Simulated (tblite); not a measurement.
# C4H8F2Si2: geometry relaxation

- system: C4H8F2Si2
- method: GFN2-xTB geometry optimisation, gas phase (tblite 0.8.0)

It belongs to a series of runs on one base structure; here: H on C replaced by CH2F.

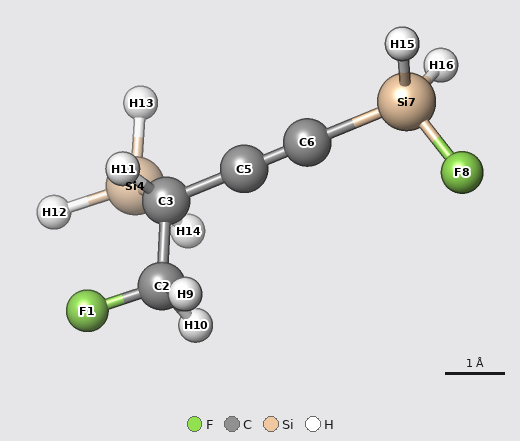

Figure 1. The starting structure (ball-and-stick view, seen at a tilt; atoms are numbered from 1 in the order of the input). Bond lengths as drawn: C–C 1.20 to 1.52 Å, C–F 1.35 Å, C–H 1.10 to 1.11 Å, C–Si 1.88 to 1.90 Å, F–Si 1.61 Å and H–Si 1.47 to 1.50 Å.

### Input
```
{"job": {"kind": "relax", "xc": "GFN2-xTB", "basis": "xTB"}, "charge": 0, "multiplicity": 1}
F     -2.994300     0.905400     1.012600
C     -1.750300     0.408600     1.142800
C     -0.981700     0.548600    -0.165600
Si    -1.711100    -0.520300    -1.551000
C      0.451300     0.291000     0.050400
C      1.619100     0.093400     0.224400
Si     3.451100    -0.212300     0.513100
F      3.641900    -0.748700     2.020900
H     -1.255400     0.968600     1.955400
H     -1.835100    -0.639000     1.485600
H     -1.111100     1.587500    -0.509100
H     -3.123800    -0.163200    -1.830900
H     -0.935700    -0.358700    -2.788600
H     -1.661000    -1.963100    -1.154100
H      4.225100     1.047700     0.357800
H      3.963500    -1.236600    -0.416100
```

The first line tells a small driver script what to run in tblite; the rest is the geometry in Å.

Run as:
```bash
OMP_NUM_THREADS=1 python <driver script> task.json out
```

### Output
```
step      E/eV     max force
  0    -695.71608    1.879
  1    -695.71560    3.970
  2    -695.80385    0.417
  3    -695.81628    0.333
  4    -695.83061    0.400
  5    -695.83663    0.278
  6    -695.84257    0.168
  7    -695.84584    0.148
  8    -695.84858    0.138
  9    -695.85075    0.104
 10    -695.85258    0.115
 11    -695.85383    0.101
 12    -695.85476    0.072
 13    -695.85556    0.065
 14    -695.85631    0.064
 15    -695.85693    0.063
 16    -695.85740    0.054
 17    -695.85778    0.056
 18    -695.85811    0.047
 19    -695.85838    0.040
 20    -695.85863    0.046
 21    -695.85894    0.059
 22    -695.85944    0.070
 23    -695.86011    0.070
 24    -695.86077    0.065
 25    -695.86122    0.054
 26    -695.86153    0.061
 27    -695.86189    0.061
 28    -695.86234    0.050
 29    -695.86272    0.055
 30    -695.86297    0.052
 31    -695.86319    0.049
 32    -695.86346    0.048
 33    -695.86378    0.050
 34    -695.86412    0.050
 35    -695.86444    0.043
 36    -695.86478    0.052
 37    -695.86517    0.051
 38    -695.86555    0.050
 39    -695.86587    0.047
 40    -695.86620    0.046
 41    -695.86655    0.051
 42    -695.86688    0.053
 43    -695.86717    0.051
 44    -695.86746    0.056
 45    -695.86778    0.063
 46    -695.86809    0.055
 47    -695.86835    0.030
 48    -695.86847    0.024
 49    -695.86855    0.026
 50    -695.86867    0.027
 51    -695.86877    0.024
 52    -695.86884    0.015
 53    -695.86888    0.015
 54    -695.86892    0.015
 55    -695.86896    0.015
 56    -695.86899    0.010
```

### Trajectory as extended XYZ (Å, eV, eV/Å), 7 of the 57 frames kept, from step=0 to step=56
```
16
Properties=species:S:1:pos:R:3:forces:R:3 step=0 energy=-695.71608
F    -2.9943    0.9054    1.0126   -0.7890   0.2370  -0.1110
C    -1.7503    0.4086    1.1428    0.9460  -0.4110   0.5730
C    -0.9817    0.5486   -0.1656    0.7990   0.1780   0.1190
Si   -1.7111   -0.5203   -1.5510   -0.5020  -1.0320  -0.5590
C     0.4513    0.2910    0.0504   -1.8200   0.3630  -0.2910
C     1.6191    0.0934    0.2244    1.6960  -0.3290   0.3550
Si    3.4511   -0.2123    0.5131   -0.3960   0.3940  -0.6280
F     3.6419   -0.7487    2.0209   -0.0160   0.0720  -0.1900
H    -1.2554    0.9686    1.9554   -0.0680   0.0530  -0.1290
H    -1.8351   -0.6390    1.4856   -0.0240   0.1710  -0.2640
H    -1.1111    1.5875   -0.5091    0.2300  -0.0310   0.2120
H    -3.1238   -0.1632   -1.8309    0.3840   0.0180   0.1950
H    -0.9357   -0.3587   -2.7886    0.0200   0.0950   0.1700
H    -1.6610   -1.9631   -1.1541    0.0200   0.5240  -0.0420
H     4.2251    1.0477    0.3578   -0.3100  -0.4090   0.2450
H     3.9635   -1.2366   -0.4161   -0.1720   0.1070   0.3450
16
Properties=species:S:1:pos:R:3:forces:R:3 step=9 energy=-695.85075
F    -2.9991    0.8941    1.0008   -0.0350  -0.0300   0.0060
C    -1.7235    0.4026    1.1479   -0.0790   0.0300  -0.0330
C    -0.9694    0.5445   -0.1700    0.0230   0.0110  -0.0460
Si   -1.7139   -0.5605   -1.5649   -0.0350  -0.0530  -0.0410
C     0.4323    0.2872    0.0337    0.0820  -0.0600   0.0230
C     1.6067    0.0884    0.2305    0.0600  -0.0200  -0.0490
Si    3.4132   -0.1897    0.4603    0.0370  -0.0140   0.0310
F     3.6290   -0.7263    1.9661   -0.0340   0.0030  -0.0030
H    -1.2547    0.9847    1.9489    0.0180  -0.0010   0.0150
H    -1.8223   -0.6417    1.4563    0.0370  -0.0330   0.0200
H    -1.0616    1.5897   -0.4829   -0.0310   0.0770  -0.0340
H    -3.0990   -0.1456   -1.7919    0.0550  -0.0010   0.0520
H    -0.9144   -0.3408   -2.7740    0.0030  -0.0060   0.0780
H    -1.6515   -1.9619   -1.1329    0.0270   0.0890   0.0000
H     4.1891    1.0431    0.4030   -0.0690   0.0130  -0.0050
H     3.9315   -1.2588   -0.3833   -0.0590  -0.0050  -0.0140
16
Properties=species:S:1:pos:R:3:forces:R:3 step=19 energy=-695.85838
F    -3.0079    0.8657    0.9944   -0.0210  -0.0100  -0.0050
C    -1.7223    0.4035    1.1414    0.0020   0.0010  -0.0090
C    -0.9638    0.5552   -0.1734   -0.0020   0.0140  -0.0320
Si   -1.7084   -0.5561   -1.5597    0.0120   0.0120  -0.0070
C     0.4356    0.2846    0.0301   -0.0140  -0.0020  -0.0050
C     1.6112    0.0744    0.2004    0.0150  -0.0090   0.0210
Si    3.4108   -0.1978    0.4610    0.0070  -0.0110  -0.0150
F     3.6105   -0.7282    1.9709   -0.0100   0.0010  -0.0230
H    -1.2629    0.9927    1.9436   -0.0150   0.0010   0.0100
H    -1.7976   -0.6447    1.4477    0.0340   0.0050   0.0210
H    -1.0520    1.6008   -0.4903   -0.0230   0.0300   0.0120
H    -3.0933   -0.1373   -1.7611    0.0120  -0.0090  -0.0070
H    -0.8941   -0.3399   -2.7562   -0.0170  -0.0010   0.0080
H    -1.6298   -1.9480   -1.1160    0.0080  -0.0060   0.0090
H     4.1520    1.0558    0.4054   -0.0040  -0.0290   0.0000
H     3.9045   -1.2719   -0.3906    0.0170   0.0120   0.0210
16
Properties=species:S:1:pos:R:3:forces:R:3 step=28 energy=-695.86234
F    -3.0260    0.7987    0.9835   -0.0350   0.0020   0.0030
C    -1.7176    0.4101    1.1385   -0.0060  -0.0180   0.0170
C    -0.9657    0.5869   -0.1752   -0.0130  -0.0160  -0.0410
Si   -1.6972   -0.5454   -1.5521    0.0010   0.0210  -0.0300
C     0.4326    0.3082    0.0187   -0.0200   0.0100   0.0200
C     1.5990    0.0531    0.1909    0.0460   0.0130  -0.0030
Si    3.3979   -0.2190    0.4538    0.0330  -0.0040  -0.0090
F     3.5834   -0.7431    1.9678   -0.0010  -0.0020  -0.0250
H    -1.2960    1.0245    1.9413    0.0050   0.0450   0.0060
H    -1.7336   -0.6371    1.4530    0.0120  -0.0410   0.0260
H    -1.0685    1.6341   -0.4814    0.0140   0.0040  -0.0110
H    -3.0868   -0.1468   -1.7551   -0.0030  -0.0090  -0.0130
H    -0.8897   -0.3394   -2.7551   -0.0140   0.0100   0.0170
H    -1.5941   -1.9293   -1.0893    0.0020  -0.0080   0.0070
H     4.1302    1.0398    0.3964    0.0020  -0.0220   0.0090
H     3.9245   -1.2862   -0.3879   -0.0250   0.0130   0.0270
16
Properties=species:S:1:pos:R:3:forces:R:3 step=37 energy=-695.86517
F    -3.0463    0.7240    0.9835   -0.0170  -0.0150  -0.0270
C    -1.7172    0.4124    1.1412    0.0090   0.0070   0.0220
C    -0.9702    0.5997   -0.1744   -0.0110  -0.0080  -0.0290
Si   -1.6944   -0.5364   -1.5528    0.0090   0.0120  -0.0110
C     0.4291    0.3237    0.0221   -0.0180  -0.0060  -0.0290
C     1.5985    0.0685    0.1733    0.0390  -0.0050   0.0250
Si    3.3923   -0.2292    0.4475    0.0350  -0.0060  -0.0030
F     3.5655   -0.7647    1.9590   -0.0110   0.0120  -0.0040
H    -1.3318    1.0722    1.9253    0.0160   0.0320   0.0360
H    -1.6711   -0.6265    1.4831    0.0000  -0.0010  -0.0020
H    -1.0709    1.6465   -0.4822   -0.0190   0.0030   0.0060
H    -3.0896   -0.1638   -1.7685    0.0120   0.0010   0.0080
H    -0.8898   -0.3213   -2.7562   -0.0080   0.0040   0.0200
H    -1.5671   -1.9116   -1.0720   -0.0070  -0.0300  -0.0170
H     4.1366    1.0227    0.3983    0.0070  -0.0210   0.0070
H     3.9187   -1.3073   -0.3795   -0.0360   0.0220  -0.0030
16
Properties=species:S:1:pos:R:3:forces:R:3 step=47 energy=-695.86835
F    -3.0559    0.6314    0.9696   -0.0130  -0.0130  -0.0050
C    -1.7091    0.4188    1.1478   -0.0070   0.0020   0.0060
C    -0.9713    0.6073   -0.1728   -0.0190   0.0020  -0.0150
Si   -1.6909   -0.5358   -1.5483    0.0080   0.0070  -0.0180
C     0.4317    0.3425    0.0118   -0.0210   0.0060   0.0200
C     1.6014    0.0939    0.1725    0.0110   0.0080   0.0070
Si    3.3889   -0.2360    0.4466    0.0160  -0.0030  -0.0050
F     3.5386   -0.7779    1.9583    0.0050  -0.0010  -0.0090
H    -1.3786    1.1350    1.9086    0.0190  -0.0080   0.0110
H    -1.5950   -0.6019    1.5275    0.0020   0.0150  -0.0020
H    -1.0884    1.6513   -0.4835    0.0000   0.0070  -0.0150
H    -3.0880   -0.1778   -1.7719    0.0010   0.0070   0.0200
H    -0.8866   -0.2949   -2.7462    0.0070  -0.0060  -0.0060
H    -1.5497   -1.9162   -1.0873   -0.0020  -0.0170  -0.0010
H     4.1716    0.9925    0.4084   -0.0030  -0.0210  -0.0010
H     3.8736   -1.3233   -0.3935   -0.0050   0.0150   0.0120
16
Properties=species:S:1:pos:R:3:forces:R:3 step=56 energy=-695.86899
F    -3.0599    0.6141    0.9710    0.0060   0.0010  -0.0010
C    -1.7098    0.4208    1.1475   -0.0060  -0.0030   0.0050
C    -0.9736    0.6093   -0.1745   -0.0040   0.0000   0.0030
Si   -1.6870   -0.5375   -1.5502    0.0000   0.0010  -0.0020
C     0.4296    0.3498    0.0171    0.0000   0.0030  -0.0050
C     1.6001    0.1052    0.1789    0.0070   0.0040   0.0050
Si    3.3867   -0.2364    0.4474    0.0090   0.0000  -0.0010
F     3.5380   -0.7822    1.9573    0.0030  -0.0050  -0.0040
H    -1.3842    1.1435    1.9049   -0.0030  -0.0060  -0.0040
H    -1.5823   -0.5963    1.5324    0.0020   0.0080  -0.0050
H    -1.0934    1.6515   -0.4914   -0.0010   0.0010   0.0030
H    -3.0850   -0.1757   -1.7607   -0.0030   0.0040  -0.0020
H    -0.8827   -0.2954   -2.7479   -0.0010  -0.0030  -0.0030
H    -1.5496   -1.9211   -1.0968    0.0050  -0.0060   0.0050
H     4.1823    0.9830    0.4092   -0.0050  -0.0040  -0.0010
H     3.8632   -1.3237   -0.3965   -0.0070   0.0030   0.0050
```

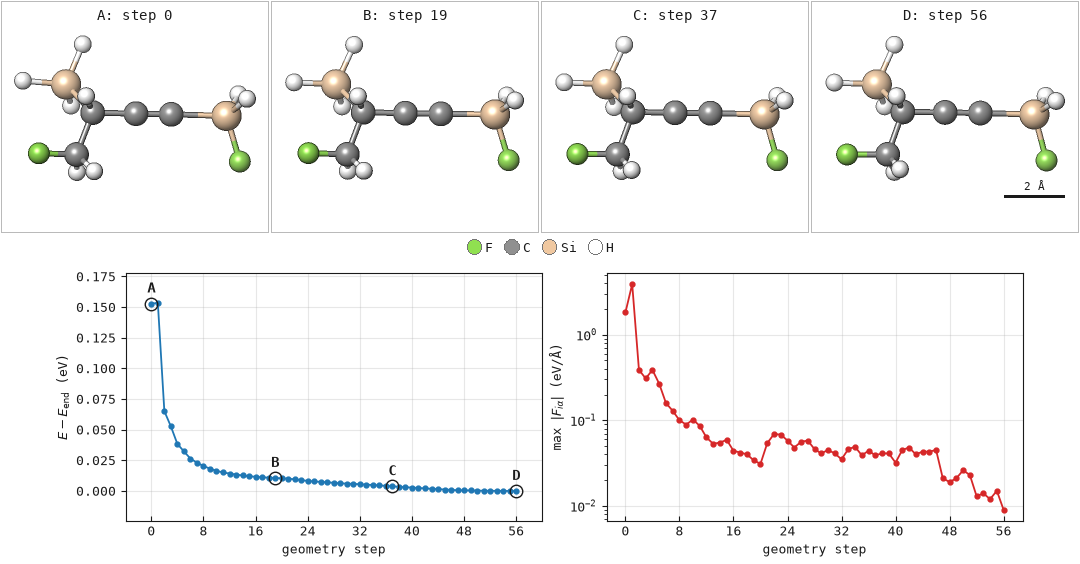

Figure 2. Frames of the relaxation (ball-and-stick view, seen at a tilt) above the curves, on which the letters mark them (steps are counted from 0).

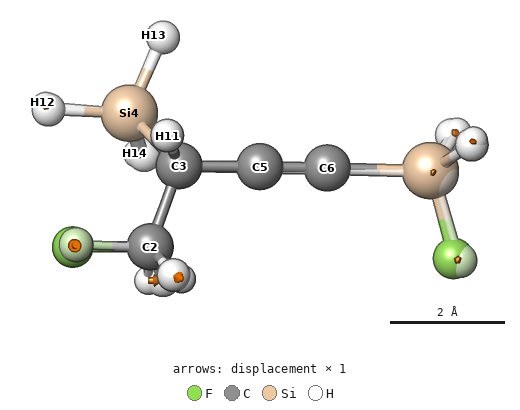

Figure 3. Start (faint) and end (solid) with the displacements as orange arrows, at true length (ball-and-stick view, seen at a tilt). The two geometries are laid on each other by the best rigid fit. The largest move after the best rigid fit is that of F1, 0.30 Å. By element the largest moves are F 0.30 Å, H 0.26 Å, Si 0.09 Å, C 0.07 Å. Distances before and after: C6–Si7 1.880 → 1.839 Å, Si4–H14 1.497 → 1.462 Å, C3–C5 1.472 → 1.440 Å, C3–Si4 1.896 → 1.928 Å. Among the angles that change: H15–Si7–H16 110.0° → 115.5°, C3–Si4–H13 110.5° → 106.4°, F8–Si7–H15 108.5° → 104.9°. The energy falls by 0.153 eV in 56 geometry steps. The largest force component goes from 1.8 to 0.009 eV/Å. (Atoms are counted from 1 in the order of the input.)

### Results in brief

| quantity | value |
| --- | --- |
| outcome | converged |
| total energy | −695.8690 eV |
| hardware | 1 CPU thread, shared host |
| wall time | 0.7 s |
| peak memory | 0.18 GiB |

Hardware: one thread of Arm Neoverse N1. The machine was shared with other jobs.
